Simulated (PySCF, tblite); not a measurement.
**C4H9ClGeSi: geometry, infrared bands and NMR shifts**

Wanted: the infrared bands and NMR shifts of C4H9ClGeSi (`CC#C[SiH2][CH2][GeH2][Cl]`), by calculation.

Computed with tblite 0.8.0 and PySCF 2.14.0, with density-fitted response routines of our own, on a single molecule in the gas phase. Atoms are numbered from 0 throughout.

**1. The starting structure**

16 atoms, charge 0, multiplicity 1; geometry from: force field or distance geometry start.

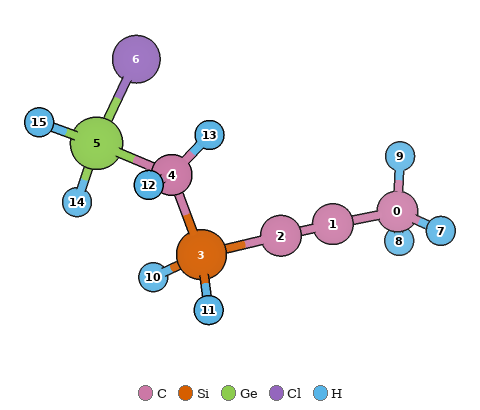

The starting geometry (carbon pink, silicon orange, germanium green, chlorine purple, hydrogen blue), atoms numbered.

**2. Relaxing the molecule with GFN2-xTB**

What the job is given:

```
{"job": {"kind": "relax", "xc": "GFN2-xTB", "basis": "xTB"}, "charge": 0, "multiplicity": 1}
C      3.484400     0.975300     0.373500
C      2.208600     0.284900     0.081200
C      1.183800    -0.313000    -0.156700
Si    -0.364000    -1.197200    -0.567400
C     -1.565900    -0.865800     0.804900
Ge    -2.849100     0.440800     0.082800
Cl    -2.340100     2.338000     0.998000
H      4.243700     0.241400     0.749100
H      3.920800     1.389700    -0.567700
H      3.251700     1.769400     1.109300
H     -0.864600    -0.628500    -1.822900
H     -0.138500    -2.625900    -0.804100
H     -2.169100    -1.785900     1.036700
H     -1.123600    -0.460600     1.717100
H     -2.632200     0.507200    -1.446400
H     -4.253500    -0.060700     0.484000
```

Command:

```sh
$ OMP_NUM_THREADS=1 python probes_run.py task.json out
```

One launch serves the whole session: the jobs run in the order shown.

The program printed:

```text
step      E/eV     max force
  0    -580.09858    1.477
  1    -580.20816    0.645
  2    -580.27781    0.760
  3    -580.29401    2.120
  4    -580.33053    0.461
  5    -580.35670    0.591
  6    -580.39043    0.573
  7    -580.40488    0.346
  8    -580.42136    0.292
  9    -580.43393    0.342
 10    -580.44583    0.282
 11    -580.45217    0.232
 12    -580.45557    0.147
 13    -580.45848    0.175
 14    -580.46209    0.193
 15    -580.46604    0.202
 16    -580.46976    0.180
 17    -580.47301    0.186
 18    -580.47641    0.212
 19    -580.48035    0.188
 20    -580.48368    0.176
 21    -580.48540    0.093
 22    -580.48627    0.084
 23    -580.48716    0.091
 24    -580.48851    0.155
 25    -580.49027    0.169
 26    -580.49181    0.104
 27    -580.49266    0.081
 28    -580.49320    0.064
 29    -580.49375    0.093
 30    -580.49429    0.079
 31    -580.49478    0.058
 32    -580.49517    0.050
 33    -580.49551    0.061
 34    -580.49588    0.076
 35    -580.49631    0.064
 36    -580.49676    0.067
 37    -580.49716    0.067
 38    -580.49751    0.045
 39    -580.49785    0.052
 40    -580.49821    0.046
 41    -580.49861    0.067
 42    -580.49910    0.068
 43    -580.49978    0.101
 44    -580.50069    0.135
 45    -580.50173    0.124
 46    -580.50267    0.062
 47    -580.50343    0.066
 48    -580.50422    0.094
 49    -580.50524    0.141
 50    -580.50630    0.126
 51    -580.50709    0.065
 52    -580.50761    0.064
 53    -580.50811    0.071
 54    -580.50878    0.103
 55    -580.50951    0.093
 56    -580.51012    0.064
 57    -580.51062    0.060
 58    -580.51120    0.080
 59    -580.51221    0.125
 60    -580.51370    0.135
 61    -580.51521    0.123
 62    -580.51617    0.100
 63    -580.51675    0.108
 64    -580.51753    0.072
 65    -580.51870    0.102
 66    -580.52048    0.150
 67    -580.52329    0.169
 68    -580.52529    0.116
 69    -580.52695    0.121
 70    -580.52835    0.088
 71    -580.52948    0.095
 72    -580.53046    0.093
 73    -580.53161    0.073
 74    -580.53246    0.076
 75    -580.53340    0.080
 76    -580.53445    0.104
 77    -580.53563    0.121
 78    -580.53666    0.076
 79    -580.53755    0.079
 80    -580.53822    0.058
 81    -580.53891    0.077
 82    -580.53960    0.085
 83    -580.54054    0.076
 84    -580.54141    0.067
 85    -580.54194    0.042
 86    -580.54218    0.042
 87    -580.54236    0.040
 88    -580.54262    0.037
 89    -580.54296    0.046
 90    -580.54331    0.058
 91    -580.54361    0.052
 92    -580.54388    0.042
 93    -580.54414    0.044
 94    -580.54439    0.042
 95    -580.54458    0.038
 96    -580.54472    0.030
 97    -580.54486    0.032
 98    -580.54519    0.052
 99    -580.54556    0.064
100    -580.54611    0.064
101    -580.54663    0.052
102    -580.54710    0.055
103    -580.54749    0.060
104    -580.54784    0.056
105    -580.54823    0.053
106    -580.54861    0.191
107    -580.54932    0.079
108    -580.55043    0.175
109    -580.55152    0.195
110    -580.55201    0.074
111    -580.55231    0.041
112    -580.55248    0.057
113    -580.55274    0.072
114    -580.55301    0.052
115    -580.55325    0.030
116    -580.55343    0.031
117    -580.55357    0.044
118    -580.55370    0.043
119    -580.55380    0.022
120    -580.55385    0.014
121    -580.55389    0.013
122    -580.55391    0.013
123    -580.55394    0.012
124    -580.55398    0.016
125    -580.55403    0.020
126    -580.55410    0.030
127    -580.55418    0.029
128    -580.55428    0.019
129    -580.55438    0.025
130    -580.55446    0.027
131    -580.55453    0.025
132    -580.55461    0.026
133    -580.55473    0.028
134    -580.55493    0.038
135    -580.55521    0.051
136    -580.55556    0.056
137    -580.55593    0.049
138    -580.55632    0.038
139    -580.55673    0.040
140    -580.55708    0.040
141    -580.55738    0.041
142    -580.55768    0.046
143    -580.55809    0.049
144    -580.55869    0.073
145    -580.55922    0.077
146    -580.55982    0.045
147    -580.56029    0.038
148    -580.56081    0.051
149    -580.56126    0.067
150    -580.56160    0.051
151    -580.56189    0.045
152    -580.56211    0.033
153    -580.56228    0.028
154    -580.56244    0.036
155    -580.56258    0.023
156    -580.56267    0.022
157    -580.56278    0.028
158    -580.56294    0.029
159    -580.56303    0.027
160    -580.56314    0.020
161    -580.56320    0.015
162    -580.56325    0.011
163    -580.56327    0.009
```

The steps of the relaxation: (not every step is listed)

```tsv
step	energy from step 0 (eV)	largest force (eV/Å)
0	0.0000	1.4775
1	-0.1096	0.6448
2	-0.1792	0.7596
3	-0.1954	2.1202
4	-0.2319	0.4606
5	-0.2581	0.5906
6	-0.2919	0.5734
7	-0.3063	0.3459
8	-0.3228	0.2925
23	-0.3886	0.0906
38	-0.3989	0.0446
53	-0.4095	0.0708
68	-0.4267	0.1158
83	-0.4420	0.0758
98	-0.4466	0.0520
113	-0.4542	0.0717
128	-0.4557	0.0193
143	-0.4595	0.0485
158	-0.4644	0.0286
159	-0.4645	0.0275
160	-0.4646	0.0195
161	-0.4646	0.0151
162	-0.4647	0.0114
163	-0.4647	0.0093
```

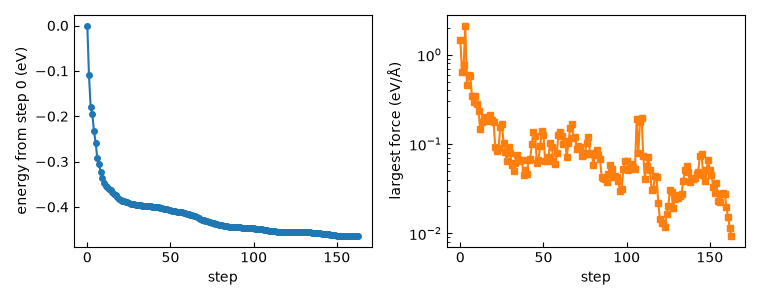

Energy and largest force along the relaxation.

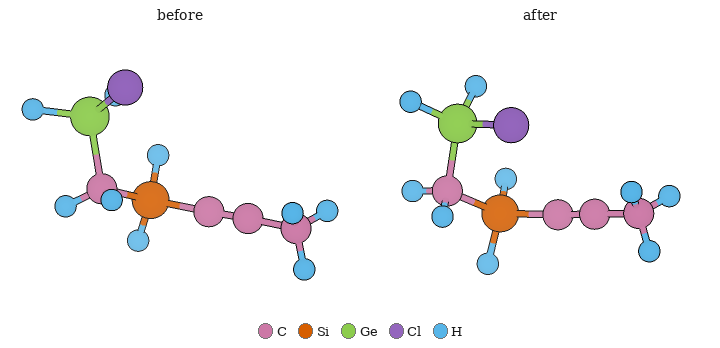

Before and after, at one scale.

Distances of close pairs at the start and the end, largest changes first:

```tsv
bond	before (Å)	after (Å)	change (Å)
Ge5–Cl6	2.167	2.102	-0.065
Si3–C4	1.854	1.909	+0.054
C0–C1	1.480	1.444	-0.036
C4–H12	1.124	1.089	-0.035
C0–H7	1.121	1.090	-0.031
Ge5–H14	1.546	1.516	-0.030
C0–H8	1.117	1.090	-0.027
Ge5–H15	1.544	1.522	-0.022
```

The end geometry stands in the next job.

**3. Harmonic vibrations with GFN2-xTB**

What the job is given:

```
{"job": {"kind": "ir", "xc": "GFN2-xTB", "basis": "xTB"}, "charge": 0, "multiplicity": 1}
C      3.057426     1.257301     0.356672
C      2.010594     0.319751     0.025548
C      1.137464    -0.462495    -0.257496
Si    -0.259950    -1.596095    -0.643487
C     -1.719756    -1.166151     0.508270
Ge    -2.382445     0.678785     0.300339
Cl    -1.042828     2.036030     1.184022
H      3.843010     0.758999     0.924531
H      3.485907     1.671557    -0.555798
H      2.646607     2.069961     0.955414
H     -0.678649    -1.421891    -2.042225
H      0.131432    -2.989391    -0.383332
H     -2.544686    -1.850564     0.314987
H     -1.423205    -1.307922     1.547713
H     -2.543580     1.106268    -1.145008
H     -3.724939     0.904801     0.981428
```

The program printed:

```text
mode    cm-1     km/mol
  1      16.4      0.59
  2      24.3      0.11
  3      37.7      0.81
  4      71.8      0.70
  5     121.7      0.19
  6     148.8      2.15
  7     152.0      6.36
  8     239.0     13.40
  9     312.9      0.08
 10     321.6      3.88
 11     371.9     36.89
 12     408.6     33.77
 13     453.9     35.12
 14     528.8     50.59
 15     551.7     25.14
 16     584.5      4.39
 17     597.9     16.23
 18     658.2    224.45
 19     678.2    123.14
 20     733.6    283.96
 21     768.4    471.80
 22     774.5    269.05
 23     835.0    164.19
 24     997.7      1.95
 25    1013.7      9.83
 26    1014.5      4.78
 27    1101.9     66.74
 28    1114.3      6.15
 29    1381.0      5.82
 30    1429.4      0.25
 31    1445.7      6.00
 32    1447.1      5.83
 33    1817.9    330.82
 34    1891.2    443.11
 35    2188.9    426.14
 36    2199.0    294.37
 37    2320.6    212.99
 38    2966.3     38.68
 39    2977.3     21.56
 40    3003.1     16.52
 41    3004.6     19.14
 42    3010.6     17.64
```

The strongest bands and the atoms that carry them (share of the mass-weighted mode):

```tsv
cm⁻¹	km/mol	atoms
658	224.4	H15 50 %, C4 14 %, H10 10 %
734	284.0	C4 33 %, H10 15 %, H13 12 %, H11 11 %
768	471.8	C4 29 %, Si3 27 %, H15 11 %
774	269.1	H11 47 %, H10 46 %
1818	330.8	H15 79 %, H14 20 %
1891	443.1	H14 79 %, H15 19 %
2189	426.1	H10 71 %, H11 24 %
2199	294.4	H11 72 %, H10 25 %
```

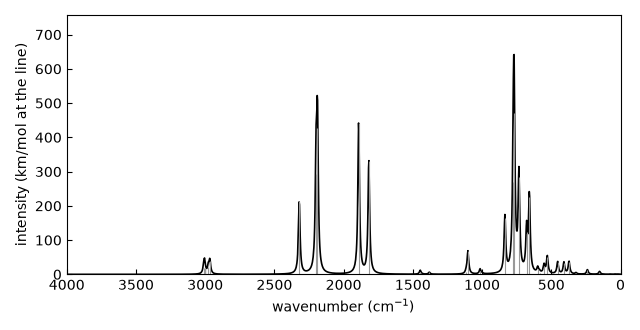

The infrared spectrum from these modes, unscaled. Lines are broadened to a width of 14 cm⁻¹ (Lorentzian).

**4. Shielding tensors: PBE0/pcSseg-1**

Same as in step 3 but for these lines:

```diff
@@ -1,2 +1,2 @@
-{"job": {"kind": "ir", "xc": "GFN2-xTB", "basis": "xTB"}, "charge": 0, "multiplicity": 1}
+{"job": {"kind": "nmr", "xc": "PBE0", "basis": "pcSseg-1"}, "charge": 0, "multiplicity": 1}
 C      3.057426     1.257301     0.356672
```

With the program's defaults for keys left out, this is: GIAO PBE0/pcSseg-1 NMR shielding, non-relativistic, gas phase.

The program printed:

```text
coarse grid: 63112 points
cycle   1  E = -2983.4279383938  dE = -1.100e-01  |g| = 9.889e-01  |ddm| = 3.921e+00
cycle   2  E = -2983.3860595588  dE =  4.188e-02  |g| = 1.057e+00  |ddm| = 1.419e+00
cycle   3  E = -2983.5304052002  dE = -1.443e-01  |g| = 1.393e-01  |ddm| = 8.317e-01
cycle   4  E = -2983.5319323481  dE = -1.527e-03  |g| = 1.102e-01  |ddm| = 1.712e-01
cycle   5  E = -2983.5349258037  dE = -2.993e-03  |g| = 1.487e-02  |ddm| = 8.313e-02
cycle   6  E = -2983.5349801129  dE = -5.431e-05  |g| = 2.884e-03  |ddm| = 1.765e-02
cycle   7  E = -2983.5349821534  dE = -2.041e-06  |g| = 1.049e-03  |ddm| = 4.365e-03
final grid: 129896 points
cycle   8  E = -2983.5350086751  dE =  1.597e-07  |g| = 1.345e-03  |ddm| = 3.101e-03
cycle   9  E = -2983.5350082477  dE =  4.274e-07  |g| = 1.852e-03  |ddm| = 3.207e-03
cycle  10  E = -2983.5350091658  dE = -9.182e-07  |g| = 1.165e-04  |ddm| = 1.825e-03
cycle  11  E = -2983.5350091689  dE = -3.008e-09  |g| = 4.576e-05  |ddm| = 1.277e-04
cycle  12  E = -2983.5350091694  dE = -5.139e-10  |g| = 6.719e-06  |ddm| = 3.667e-05
converged SCF energy = -2983.5350091694

GIAO shielding tensors (ppm)
atom      isotropic    diamagn.    paramagn.     s11        s22        s33       span
  0 C      180.562     251.864     -71.303    171.264    172.819    197.602     26.338
  1 C       68.346     274.625    -206.279    -28.065    -24.773    257.877    285.942
  2 C      106.053     259.150    -153.097     20.576     30.584    267.000    246.424
  3 Si     417.162     882.233    -465.071    400.817    403.096    447.573     46.756
  4 C      185.890     257.422     -71.532    171.122    186.541    200.007     28.885
  5 Ge    1349.919    2754.862   -1404.942   1210.390   1348.649   1490.719    280.329
  6 Cl    1026.891    1151.380    -124.489    987.505   1001.210   1091.957    104.452
  7 H       29.667      26.568       3.099     24.581     27.484     36.937     12.356
  8 H       29.636      27.578       2.058     24.696     27.511     36.700     12.004
  9 H       29.580      30.986      -1.405     23.858     29.825     35.058     11.200
 10 H       27.147      30.097      -2.950     23.950     25.063     32.429      8.479
 11 H       26.942      29.044      -2.103     22.818     24.921     33.086     10.268
 12 H       31.872      29.632       2.240     25.949     28.560     41.108     15.158
 13 H       31.127      32.428      -1.301     26.970     28.556     37.856     10.886
 14 H       26.381      29.107      -2.725     20.281     21.316     37.547     17.266
 15 H       26.150      27.550      -1.400     18.649     21.337     38.465     19.816
```

Run time: 19 s. Hardware: 1 thread of AMD EPYC 9R45, shared host; peak memory 1 GiB.

The references, computed at this level on geometries of the same kind, shield at (ppm): ¹H TMS 31.72, ¹³C TMS 186.9, ²⁹Si TMS 349.2, ⁷³Ge GeMe4 1331, ³⁵Cl HCl 950. Their shielding less the atom's gives the shift. The references are single molecules in the gas phase. Atoms listed in one row are averaged.

```tsv
atoms	environment	σ (ppm)	δ (ppm)
C1	alkyne carbon	68.3	118.6
C2	alkyne carbon	106.1	80.9
C0	propargylic methyl carbon	180.6	6.4
C4	sp3 CH2 bonded to Ge and Si	185.9	1.0
H14, H15	hydrogen on a germanium bonded to C, Cl	26.27	5.45
H10, H11	hydrogen on a silicon bonded to 2 C	27.04	4.67
H7, H8, H9	hydrogen on a propargylic methyl carbon	29.63	2.09
H12, H13	hydrogen on an sp3 CH2 bonded to Ge and Si	31.50	0.22
Si3	silicon bonded to 2 C, 2 H	417.2	-68.0
Ge5	germanium bonded to C, Cl, 2 H	1350	-19
Cl6	chlorine bonded to Ge	1027	-77
```

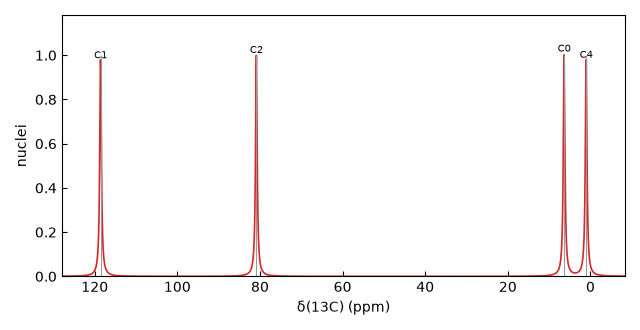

¹³C lines at the computed shifts, without couplings. Lines are broadened to a width of 0.47 ppm (Lorentzian).

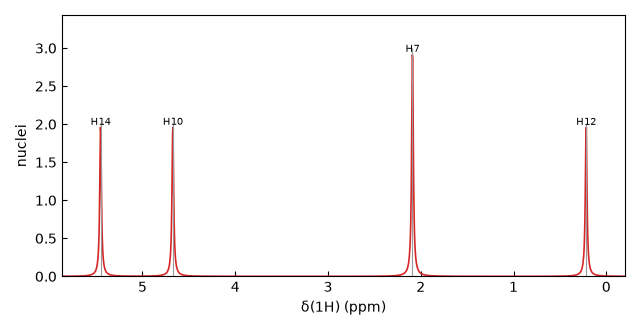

¹H lines at the computed shifts, without couplings. Lines are broadened to a width of 0.02 ppm (Lorentzian).

Charges from the same density, by scheme (e):

```tsv
atoms	Mulliken	IAO	Hirshfeld	ESP fit
C0	-0.16	-0.44	-0.09	-0.66
C1	-0.11	0.02	-0.02	0.35
C2	-0.43	-0.39	-0.19	-0.57
Si3	0.69	0.78	0.35	0.60
C4	-0.80	-0.79	-0.24	-0.46
Ge5	0.47	0.70	0.36	0.38
Cl6	-0.34	-0.32	-0.16	-0.24
```

ESP fit charges:

C0 -0.66; C1 0.35; C2 -0.57; Si3 0.60; C4 -0.46; Ge5 0.38; Cl6 -0.24; H7 0.21; H8 0.20; H9 0.23; H10 -0.10; H11 -0.12; H12 0.13; H13 0.15; H14 -0.05; H15 -0.07

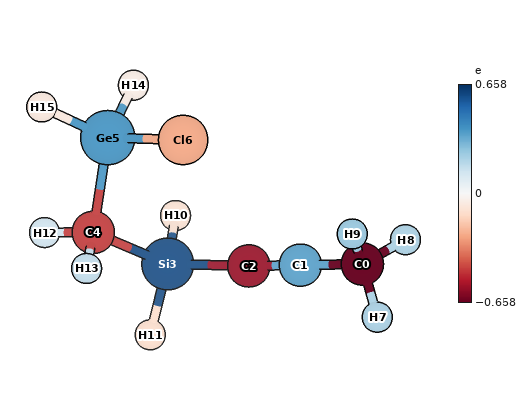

ESP fit charges, as colours on the atoms.

Mayer bond orders: C0–C1 1.18, C1–C2 2.52, C2–Si3 1.01, Si3–C4 0.87, C4–Ge5 0.97, Ge5–Cl6 0.95.

**5. What came out**

| quantity | value |
| --- | --- |
| strongest single infrared mode (GFN2-xTB) | 768 cm⁻¹, 472 km/mol |
| zero-point energy (GFN2-xTB) | 65.4 kcal/mol |
| ¹³C shifts against TMS (PBE0/pcSseg-1) | 118.6, 80.9, 6.4, 1.0 ppm |
| ¹H shifts against TMS (PBE0/pcSseg-1, means over atoms taken as alike) | 5.45, 4.67, 2.09, 0.22 ppm |
| ²⁹Si shifts against TMS (PBE0/pcSseg-1) | -68.0 ppm |
| ⁷³Ge shifts against GeMe4 (PBE0/pcSseg-1) | -19 ppm |
| ³⁵Cl shifts against HCl (PBE0/pcSseg-1) | -77 ppm |

In words: The optimisation took 163 steps and gained 0.465 eV; among the close pairs (by a distance rule), Ge5–Cl6 changed most, from 2.167 to 2.102 Å. No mode is imaginary among the 42: a minimum at this level. The strongest single mode, at 768 cm⁻¹, is spread over many atoms; the largest shares are those of C4, Si3. Unscaled tight-binding wavenumbers are off by several per cent, some by more. Its intensities can rank the bands wrongly. Spin-orbit coupling is left out, which matters for shieldings and couplings at and beside the heavy atoms.
